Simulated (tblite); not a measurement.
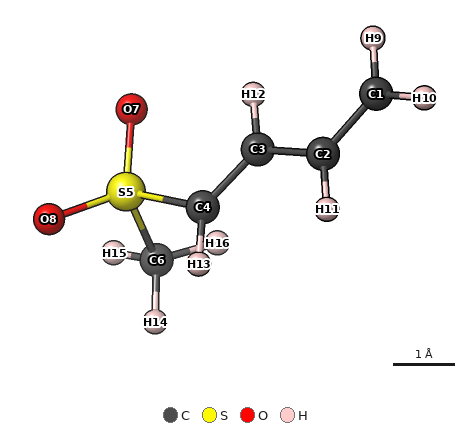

**Figure 1.** The input geometry (ball-and-stick view, seen at a tilt; atoms are numbered from 1 in the order of the input). Bond lengths as drawn: C–C 1.33 to 1.45 Å, C–H 1.08 Å, C–S 1.79 to 1.82 Å and O–S 1.44 Å.

# Molecular dynamics, with input and output: C5H8O2S

System: C5H8O2S.
Method: GFN2-xTB Langevin dynamics, gas phase (tblite 0.8.0).

It belongs to a series of runs on one base structure; here: H on C replaced by SO2CH3.

Output:
```
t/fs     T/K      E/eV
    0.0   487.9   -709.50123
   25.0   249.2   -708.97649
   50.0   308.8   -708.96108
   75.0   381.5   -708.88831
  100.0   289.7   -708.63070
  125.0   422.0   -708.84864
  150.0   448.5   -708.44802
  175.0   414.8   -708.12425
  200.0   745.2   -708.67052
  225.0   636.1   -708.40718
  250.0   632.5   -708.49116
  275.0   538.9   -708.35322
  300.0   553.7   -708.53437
  325.0   499.4   -708.59434
  350.0   534.8   -708.73128
  375.0   402.6   -708.45921
  400.0   522.3   -708.91708
  425.0   362.8   -708.49528
  450.0   383.3   -708.43740
  475.0   483.8   -708.20304
  500.0   574.0   -708.41058
  525.0   662.2   -708.52165
  550.0   546.4   -707.87899
  575.0   658.0   -708.30491
  600.0   793.0   -708.33145
  625.0   759.8   -708.31588
  650.0   570.4   -708.16326
  675.0   870.3   -708.78478
  700.0   591.0   -708.39414
  725.0   567.8   -708.24953
  750.0   430.3   -707.97865
  775.0   535.2   -708.11821
  800.0   796.8   -708.51329
  825.0   630.1   -708.08350
  850.0   660.4   -708.40161
  875.0   574.0   -708.40265
  900.0   553.9   -708.31557
  925.0   632.9   -708.54711
  950.0   571.2   -708.42055
  975.0   581.9   -708.53808
 1000.0   472.4   -708.45403
```

Trajectory as extended XYZ (Å, eV, eV/Å), 13 of the 41 frames kept, from step=0 to step=40:
```
16
Properties=species:S:1:pos:R:3:forces:R:3 step=0 time_fs=0.0 energy=-709.50123 temperature=487.9
C     3.2891    0.0952   -0.3884   -0.0041  -0.0038  -0.0028
C     2.1473   -0.5841   -0.3353    0.0046   0.0016   0.0041
C     0.9488   -0.0572    0.2769    0.0008  -0.0010   0.0032
C    -0.2100   -0.6973    0.3680    0.0042   0.0034  -0.0066
S    -1.5941    0.1053    1.1598    0.0059   0.0015   0.0025
C    -2.6969    0.4966   -0.2317   -0.0027  -0.0013   0.0011
O    -1.1457    1.3420    1.7399   -0.0003  -0.0001   0.0061
O    -2.2587   -0.8452    2.0097   -0.0026   0.0045  -0.0058
H     3.3730    1.0853    0.0284   -0.0014  -0.0051   0.0016
H     4.1743   -0.3130   -0.8445   -0.0001   0.0011  -0.0024
H     2.0754   -1.5782   -0.7560    0.0053  -0.0003   0.0044
H     1.0016    0.9379    0.7003   -0.0046  -0.0016  -0.0055
H    -0.4022   -1.6971    0.0217    0.0005   0.0046  -0.0037
H    -3.0008   -0.4308   -0.6984    0.0018  -0.0049   0.0012
H    -3.5567    1.0202    0.1667   -0.0078   0.0016   0.0007
H    -2.1520    1.1294   -0.9200    0.0006   0.0000   0.0018
16
Properties=species:S:1:pos:R:3:forces:R:3 step=3 time_fs=75.0 energy=-708.88831 temperature=381.5
C     3.1109    0.0770   -0.1734    0.4931   0.4763  -0.3216
C     2.0243   -0.6807   -0.3189    0.7792   1.3777   0.4714
C     0.7960   -0.1606    0.2378    0.9193   0.9498  -0.8073
C    -0.3482   -0.7710    0.3077   -2.2411  -1.1847  -0.3647
S    -1.7527    0.0599    1.1481    0.2407   0.1024  -1.1458
C    -3.0013    0.3917   -0.1671    1.4010   0.8057   0.6950
O    -1.3154    1.2747    1.7505    0.4178   0.7373   0.0663
O    -2.3408   -0.9012    1.9932   -0.6706  -1.4227   1.2459
H     2.9901    1.0970    0.2274    0.6012  -0.7947  -0.0893
H     4.0814   -0.2988   -0.5369   -0.5709   0.6516   0.3567
H     2.2072   -1.5718   -0.8474   -0.7365  -1.1978  -0.1234
H     0.8418    0.9090    0.4960   -0.0249  -0.6654   0.3790
H    -0.5681   -1.7839   -0.1090    0.2152   0.9763   0.7664
H    -2.7451   -0.3949   -0.8082   -0.0216  -0.5621  -1.2963
H    -3.9972    0.3624    0.1430   -1.2633  -0.5058   0.8328
H    -2.8399    1.3979   -0.4896    0.4614   0.2560  -0.6649
16
Properties=species:S:1:pos:R:3:forces:R:3 step=7 time_fs=175.0 energy=-708.12425 temperature=414.8
C     2.9385    0.1029   -0.2204   -3.3756   1.4036   3.8341
C     1.7189   -0.4623   -0.1623    1.3479   0.2250  -1.1099
C     0.6015   -0.2274    0.6888    1.6137   2.4491   0.4416
C    -0.4734   -0.9226    0.5617   -2.7161  -0.8768  -0.1628
S    -1.9405   -0.0220    1.2646   -0.8206   0.4049  -0.1333
C    -2.9571    0.0387   -0.3126    1.7150  -2.0579  -0.8375
O    -1.6365    1.3789    1.6200    0.1454  -2.0141  -0.5428
O    -2.7171   -0.7660    2.2579    0.9500   0.4743  -1.1293
H     3.2558    0.9027    0.4638   -0.1223  -0.7418  -0.1565
H     3.4433   -0.0350   -1.0458    2.8625  -0.7545  -3.5749
H     1.4623   -1.0848   -1.0283    0.1899  -0.2280   0.4579
H     0.4921    0.7263    1.2419    0.6310  -0.7740   0.0443
H    -0.5403   -1.7461   -0.1754   -0.4789   0.4404   1.0687
H    -2.7422   -0.9205   -1.0066   -0.4792   2.2984   1.6413
H    -3.8916   -0.0061    0.1283   -1.9546  -0.3746   0.3636
H    -2.8776    0.9707   -0.8349    0.4919   0.1260  -0.2044
16
Properties=species:S:1:pos:R:3:forces:R:3 step=10 time_fs=250.0 energy=-708.49116 temperature=632.5
C     2.7693    0.0456   -0.2542    0.4538  -0.1914  -0.4385
C     1.6727   -0.6923    0.0386    2.4422   0.7308   1.1030
C     0.5740   -0.1653    0.7938   -0.9941   1.8716   0.2217
C    -0.6187   -0.7545    0.7626   -0.0225   1.3232   0.7659
S    -2.1713    0.0049    1.3309    1.6006  -2.4564  -2.4077
C    -3.1212   -0.0436   -0.2047   -0.5588  -3.6958   0.8631
O    -2.0872    1.3496    1.6708    0.5355   2.7943   1.2617
O    -2.7172   -0.9587    2.2037   -0.9585  -0.8562   1.5180
H     2.9064    1.1274   -0.0303   -0.5306  -1.0276  -0.3026
H     3.6371   -0.3937   -0.8196   -1.0794   0.4116   0.7198
H     1.7787   -1.7685    0.0346   -0.4115  -0.0079  -0.7037
H     0.6296    0.8971    1.2673    0.0236  -1.8522  -0.9590
H    -0.8126   -1.7210    0.3868   -0.0844  -0.6331  -0.3205
H    -3.9529   -0.7265    0.1998    0.9629   0.7045  -1.2577
H    -3.5085    0.9004   -0.2342   -0.6877   2.1571  -0.9071
H    -2.5818   -0.4883   -1.0742   -0.6912   0.7276   0.8436
16
Properties=species:S:1:pos:R:3:forces:R:3 step=13 time_fs=325.0 energy=-708.59434 temperature=499.4
C     2.6370   -0.0452    0.3530   -0.2556  -2.3594  -0.0274
C     1.3600   -0.5974    0.3967    4.2244   1.0618  -0.4708
C     0.1185    0.0906    0.5629    1.4642   0.8578  -0.2803
C    -0.9003   -0.6572    0.8865   -1.2905   0.3071   0.8445
S    -2.4489   -0.0455    1.4587   -1.3557  -1.5311   1.4841
C    -3.4295   -0.3326   -0.0590   -0.3002  -1.6557  -0.2552
O    -2.3586    1.3507    1.8177   -0.1709  -0.5042  -0.3107
O    -2.9824   -1.0097    2.4783    1.1199   1.8823  -1.8376
H     2.9537    0.9850    0.3594   -0.5981   0.0207   0.0669
H     3.5890   -0.7553    0.3247   -2.2328   1.3374   0.0093
H     1.3905   -1.6797    0.3616   -0.4791   0.0826   0.0878
H     0.1133    1.1822    0.4864   -0.2097  -0.5129   0.1249
H    -0.8437   -1.6946    1.0255    0.1013  -1.0619   0.0067
H    -4.4503   -0.5712    0.2793    0.4856  -0.1322  -0.1734
H    -3.5036    0.5672   -0.6361    0.3831   0.1249  -0.3903
H    -2.9786   -1.2641   -0.6289   -0.8859   2.0829   1.1215
16
Properties=species:S:1:pos:R:3:forces:R:3 step=17 time_fs=425.0 energy=-708.49528 temperature=362.8
C     2.3479    0.0811    0.8218   -1.1675   0.6125  -0.2611
C     1.1499   -0.3852    0.3802    2.7518   0.4085   0.9361
C    -0.1042   -0.1303    0.9882   -0.8801   1.4928   0.5941
C    -1.0844   -0.9173    1.3639   -1.5178  -1.5340   0.0713
S    -2.7878   -0.2578    1.8200    0.6560   2.3080  -0.0195
C    -3.9480   -0.8975    0.5330   -0.7002  -2.5674   1.8130
O    -2.6128    1.2259    1.7260   -0.6210  -2.5728   0.1740
O    -3.3448   -0.8123    3.0334    0.6969   0.2592  -0.1840
H     2.5870    0.8935    1.5330   -0.7257  -0.9500  -0.1925
H     3.1995   -0.2929    0.3137    0.6633  -0.0476  -0.3225
H     1.2550   -1.0085   -0.4722   -0.4674  -0.8835  -0.3472
H    -0.2371    0.9231    1.2420   -0.2943   0.0476  -0.1445
H    -1.0760   -2.0189    1.3493    0.0017   0.7001  -0.2135
H    -5.0328   -0.6655    0.7246    1.4231   0.0116  -0.0042
H    -3.6303   -0.6221   -0.4076    0.4657   0.7111  -1.7668
H    -3.8244   -2.0568    0.6355   -0.2846   2.0040  -0.1328
16
Properties=species:S:1:pos:R:3:forces:R:3 step=20 time_fs=500.0 energy=-708.41058 temperature=574.0
C     2.2025   -0.1504    0.5668    0.9030   1.3976   1.6550
C     1.0014   -0.6044    0.4895   -2.5456  -0.7801   0.6944
C    -0.2028   -0.1950    1.2934    3.0319   0.8109  -2.1894
C    -1.2643   -0.9247    1.3170   -0.8107  -3.2420   0.1787
S    -2.8071   -0.2864    1.8623    0.7460  -0.1965  -0.5791
C    -3.8056   -1.1919    0.6296   -0.8748  -1.0924   2.8516
O    -2.5852    1.1066    1.6690   -0.8550   1.1225  -0.3745
O    -3.2232   -0.6847    3.1645   -0.3186  -0.5038   0.5171
H     2.5911    0.4898    1.3093    0.0340   0.8730   0.5748
H     2.8892   -0.5256   -0.0779    2.0464  -0.8376  -1.6731
H     0.9655   -1.3742   -0.2568   -1.1821  -0.3699  -0.1859
H    -0.1861    0.8576    1.4956   -0.2139   0.1461   0.6000
H    -1.2074   -2.0041    0.9891   -0.2556   1.2633   0.4171
H    -4.8411   -0.8837    0.7280    0.0914  -0.1437  -0.2682
H    -3.4228   -1.2353   -0.3179    0.7570   0.7031  -2.1591
H    -3.6584   -2.2335    1.0191   -0.5534   0.8495  -0.0594
16
Properties=species:S:1:pos:R:3:forces:R:3 step=23 time_fs=575.0 energy=-708.30491 temperature=658.0
C     2.2887   -0.1622    0.8859    0.8248   0.9526   0.7726
C     1.1606   -0.6218    0.4690   -2.1753  -1.1437  -0.3325
C    -0.0944   -0.1361    1.0417   -1.4826  -1.5098  -0.8081
C    -1.1643   -0.8991    1.2974   -0.4184  -0.5675   0.1796
S    -2.7803   -0.1450    1.8048    2.4033  -0.4899   0.5515
C    -3.8794   -0.7715    0.3706    1.1644  -1.8094   1.8445
O    -2.5215    1.2437    1.4902   -0.9244   0.0595   0.4053
O    -3.0454   -0.5079    3.2217   -0.3034   0.3612  -2.4923
H     2.1347    0.6558    1.5262    0.8548   0.9660   0.9279
H     3.2276   -0.5812    0.6883    0.9431  -0.0938  -0.3561
H     1.1274   -1.4547   -0.1942   -0.3314  -0.5863  -0.3246
H    -0.3206    0.8945    1.1253    0.3583   0.9224   0.2866
H    -1.3011   -1.9886    1.2321    0.5773   0.6664  -0.0007
H    -3.9329    0.1814   -0.0749   -0.8338   0.3094  -0.7369
H    -3.3903   -1.5899   -0.2261   -0.1002   1.2518   0.5716
H    -4.6760   -1.2721    0.9117   -0.5563   0.7110  -0.4885
16
Properties=species:S:1:pos:R:3:forces:R:3 step=27 time_fs=675.0 energy=-708.78478 temperature=870.3
C     2.5904   -0.2580    1.0788    0.5449  -3.4814   0.7612
C     1.4107   -0.8618    1.1990   -0.7413  -0.3684  -0.4452
C     0.1201   -0.2295    1.2282   -1.9470   0.6213  -0.6853
C    -1.0920   -0.8063    0.9647    2.2010   1.1106   0.9518
S    -2.5828   -0.0946    1.6222    0.1723   0.6230  -0.2196
C    -3.9262   -0.3276    0.4366   -0.9296   0.0458  -0.2577
O    -2.4364    1.3274    1.6140    0.4211   0.6682   0.4210
O    -2.8087   -0.7474    2.8897   -0.1641  -0.0623  -0.4347
H     2.6595    0.7488    1.1213    0.3311   2.7197  -0.1442
H     3.5284   -0.8681    1.1593   -1.0136   0.7737  -0.3103
H     1.2389   -1.9239    1.2297    0.7338  -0.4268  -0.0550
H     0.0516    0.8365    1.3523    0.2100   0.3531   0.4037
H    -1.0706   -1.8230    0.7623   -0.5166  -1.6562  -0.2612
H    -3.4942   -0.4214   -0.5810   -0.4089   0.4477   0.7722
H    -4.4198   -1.2558    0.6911   -0.1951  -0.0785  -0.0510
H    -4.6595    0.5440    0.5784    1.3022  -1.2895  -0.4458
16
Properties=species:S:1:pos:R:3:forces:R:3 step=30 time_fs=750.0 energy=-707.97865 temperature=430.3
C     2.5652   -0.1581    1.4000    2.2989  -1.8997  -1.1318
C     1.5041   -0.9208    1.4822   -3.2575   0.5677   1.5869
C     0.1622   -0.2642    1.8140   -0.0783  -0.2988  -1.1674
C    -0.9807   -0.8186    1.3593    1.2256  -0.2467   1.2382
S    -2.4672   -0.0632    1.8609   -1.6915  -1.1211   1.1888
C    -3.7921   -0.5294    0.6107   -0.4806   1.1872   3.4281
O    -2.3659    1.3533    1.9641    0.1382   0.7062  -0.5229
O    -2.8322   -0.7223    3.1244    0.2199   0.2225  -1.3247
H     2.4505    0.8671    1.3574   -0.1413   1.7460   0.3092
H     3.6100   -0.5033    1.1161   -1.4966   0.1470   0.5032
H     1.2347   -1.9747    1.5029    1.3206   0.0552  -0.3517
H    -0.0084    0.7301    2.2733    0.7801  -0.5385  -0.6141
H    -1.1620   -1.8738    1.2391    0.2951   0.0810  -0.7059
H    -3.7741   -1.2458   -0.0851    1.8033  -2.0588  -3.2101
H    -4.4749   -1.1006    1.2361   -0.5994   0.8242   0.9281
H    -4.2119    0.3782    0.2600   -0.3365   0.6265  -0.1538
16
Properties=species:S:1:pos:R:3:forces:R:3 step=33 time_fs=825.0 energy=-708.08350 temperature=630.1
C     2.6133    0.1703    1.4900   -3.1470  -2.3003  -0.4289
C     1.4477   -0.6441    1.4589    2.4841   0.3392   0.4724
C     0.1201   -0.1395    1.8591    1.8594   0.1867   0.0718
C    -0.9568   -0.8995    1.8549   -0.9698   0.4864   0.2613
S    -2.4932   -0.0160    2.2479    1.9378   3.1782   0.1078
C    -3.7269   -0.5130    1.0896   -3.2345  -1.7416   1.9395
O    -2.2229    1.4588    2.0130   -0.6892  -3.2565   0.6526
O    -2.8834   -0.4323    3.5740   -0.2529   0.1434  -0.4214
H     2.2036    1.1186    1.6654    0.4209   1.6183   0.4140
H     3.7115    0.1297    1.2887   -1.6261  -0.7825   0.1021
H     1.3583   -1.7489    1.2678    0.8034   1.1768  -0.0013
H     0.0175    0.8637    2.2852    0.0473  -0.1511  -0.7641
H    -1.0146   -1.9611    1.7808   -0.0760  -0.2170  -0.4363
H    -3.8904   -1.6167    1.1546    0.8623   0.6327  -0.5161
H    -4.6804   -0.2425    1.6752    1.1066   0.3414  -0.9042
H    -3.7961   -0.1198    0.1109    0.4736   0.3457  -0.5493
16
Properties=species:S:1:pos:R:3:forces:R:3 step=37 time_fs=925.0 energy=-708.54711 temperature=632.9
C     2.6468    0.1987    1.6583   -0.1308  -0.2433   1.0803
C     1.4918   -0.4929    1.6943    0.5951  -0.2393  -0.2923
C     0.1233    0.0361    1.6017    1.1072  -0.7937   0.7357
C    -0.9384   -0.7799    1.7882    0.3297   1.8244  -0.0472
S    -2.4243    0.1585    2.1305    0.2234  -2.5453   2.7524
C    -3.8065   -0.4805    1.1506   -0.4276   1.9106  -0.5519
O    -2.2342    1.4770    1.7517    0.2462   3.2945  -1.4729
O    -2.5000   -0.0261    3.5752   -0.7268  -0.3762  -0.5205
H     2.5267    1.2677    1.6991    0.4469   0.2225  -0.2989
H     3.6839   -0.2094    1.8837   -1.7322   0.4126  -0.6143
H     1.5575   -1.5687    1.7620   -0.0931  -0.2007  -0.0051
H     0.0950    1.1375    1.5478   -0.6124  -0.8486  -0.4262
H    -0.9739   -1.7381    2.2606    0.3091  -0.2965  -0.4971
H    -4.2827   -1.3639    1.4995   -0.0106  -0.5302   0.2145
H    -4.5915    0.3809    1.0810    1.5458  -1.5643  -0.1322
H    -3.1864   -0.6077    0.2485   -1.0699  -0.0266   0.0756
16
Properties=species:S:1:pos:R:3:forces:R:3 step=40 time_fs=1000.0 energy=-708.45403 temperature=472.4
C     2.4976    0.2278    1.8693    2.3338  -0.5932  -0.1969
C     1.4691   -0.3767    1.3410   -2.4818  -0.9602  -2.1726
C     0.0821    0.1828    1.4683   -1.2439  -1.6999   1.9105
C    -0.9808   -0.5143    2.0142    2.4272   3.2599  -1.7365
S    -2.3899    0.5944    2.1820   -2.4513  -1.4179   2.8957
C    -3.6664   -0.2805    1.1525    1.5040  -0.6398   0.3190
O    -2.0563    1.8693    1.6690    0.3374   0.9175  -1.0017
O    -2.9747    0.6561    3.5499    1.2320  -0.6024  -1.8563
H     2.2159    1.1009    2.4053    0.5693   0.5224   0.5682
H     3.6180   -0.1043    1.8034   -2.4004   0.6242   0.1388
H     1.3633   -1.2317    0.6082    0.9965   0.5902   1.1553
H    -0.1425    1.2288    1.3021    0.4336  -0.0207  -0.0770
H    -0.9487   -1.5318    2.2194   -0.3155  -1.1132   0.5175
H    -3.8943   -1.2518    1.6181    0.1991   0.5944  -0.1574
H    -4.5299    0.3135    1.0707   -0.8051   0.5984  -0.1557
H    -3.1353   -0.4121    0.2165   -0.3348  -0.0597  -0.1509
```

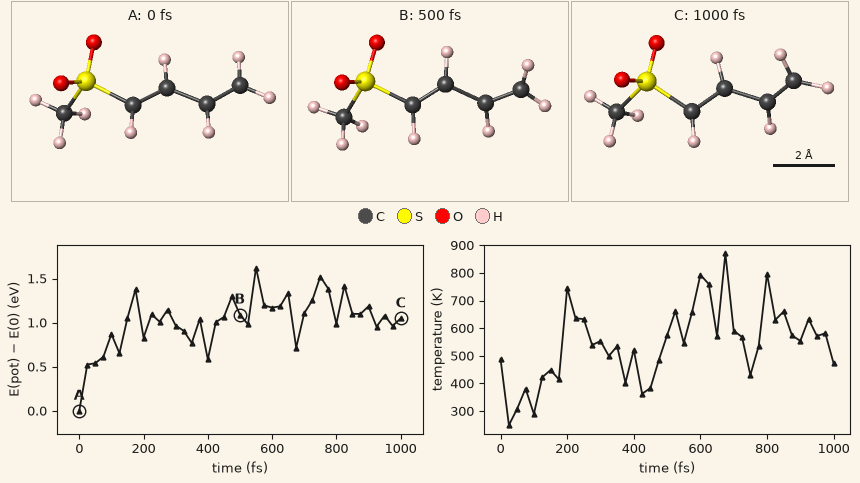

**Figure 2.** Frames of the molecular dynamics (ball-and-stick, seen at a tilt) above the curves, on which the letters mark them. The trajectory kept here has 41 frames over 1000 fs. The temperature starts at 488 K, ranges from 249 to 870 K and averages 621 K over the second half. The potential energy ends 1.047 eV above its first value. After an unweighted best fit of the last frame on the first, the root-mean-square displacement is 0.63 Å, and H11 has moved furthest (1.35 Å).

The run was set up as follows.

Input file:
```
{"job": {"kind": "md", "xc": "GFN2-xTB", "basis": "xTB", "temperature": 600, "steps": 2000, "every": 50}, "charge": 0, "multiplicity": 1}
C      3.289063     0.095191    -0.388401
C      2.147295    -0.584130    -0.335291
C      0.948843    -0.057220     0.276913
C     -0.210050    -0.697274     0.368020
S     -1.594121     0.105270     1.159821
C     -2.696858     0.496647    -0.231725
O     -1.145728     1.342006     1.739917
O     -2.258694    -0.845240     2.009663
H      3.373026     1.085314     0.028409
H      4.174336    -0.312955    -0.844543
H      2.075429    -1.578237    -0.756043
H      1.001573     0.937946     0.700317
H     -0.402230    -1.697072     0.021694
H     -3.000817    -0.430842    -0.698358
H     -3.556691     1.020189     0.166725
H     -2.151974     1.129351    -0.919952
```

The first line tells a small driver script what to run in tblite; the rest is the geometry in Å.

Run as:
```bash
OMP_NUM_THREADS=1 python <driver script> task.json out
```

Results in brief:

| quantity | value |
| --- | --- |
| outcome | finished |
| mean temperature over the second half | 621 K |
| trajectory | 41 frames kept, 1000 fs |
| hardware | 1 CPU thread, shared host |
| wall time | 46 s |
| peak memory | 0.18 GiB |

Hardware used: one thread of Intel Xeon at 2.5 GHz. The machine was shared with other jobs.
